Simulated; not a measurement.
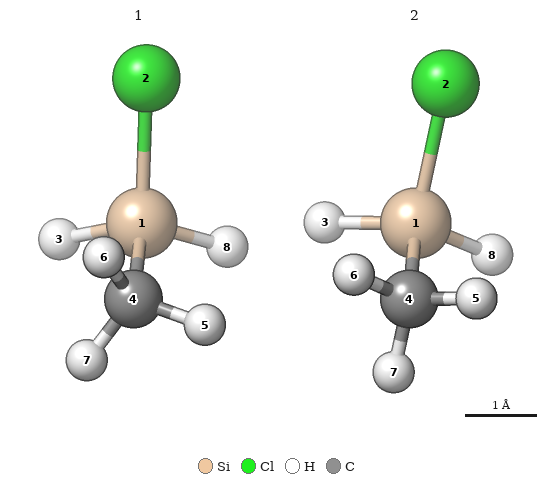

Two geometries of CH$_{5}$ClSi, drawn at one scale. One is the start of a relaxation, the other its converged end. The picture is a ball-and-stick view, seen from a free direction.

Level of theory: RKS B3LYP/6-31G*. Set-up: no spin polarisation; force threshold 0.02 eV/Å; at most 40 steps.

**Which one is relaxed?**

Structure 2 is the relaxed one. The run prepares the start of a later molecular dynamics calculation, from a guessed geometry. Over 7 accepted moves (9 points after the start) the energy falls by 2.46 kcal/mol. The largest force component goes from 0.66 to 0.00047 eV/Å. The line search rejected the trial steps at points 4, 8 of the run, counted from 0. The forces were under the threshold at step 6 (counted from 0), but the run went on from there. The largest moves after the best rigid fit, 0.47 Å, are those of H5 and H7. Largest moves by element: H 0.47 Å, Cl 0.34 Å, Si 0.03 Å, C 0.01 Å. Among the contacts that change: Si1–Cl2 2.130 → 2.090 Å, Si1–H3 1.460 → 1.484 Å, C4–H5 1.110 → 1.095 Å, C4–H7 1.110 → 1.097 Å. Among the angles between lasting bonds that change: Cl2–Si1–H3 109.5° → 107.1°, H3–Si1–C4 109.5° → 111.5°. Among other motions, groups turn about Si1–C4 by about 35°. The run took 29 s on 1 thread of Arm Neoverse V1 (shared host), peak memory 0.13 GiB.
